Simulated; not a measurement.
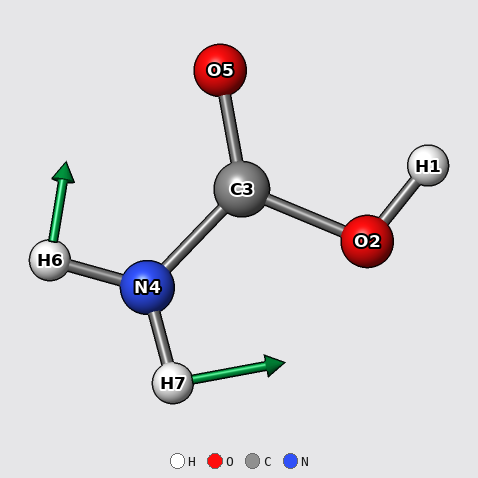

The arrows show one normal mode. Harmonic vibrations computed with RKS PBE0-D4/def2-TZVP at a stationary point of the same level.

Estimate its harmonic wavenumber.

Answer. 1620 cm⁻¹; it is mode 11 of 15 counted from the lowest.

Time and hardware: a run of the PBE0-D4/def2-TZVP vibrational analysis behind this (7 atoms in its input) took 35 s (wall time) on 4 threads of Arm Neoverse V1. The host was shared, and the program was a development build.
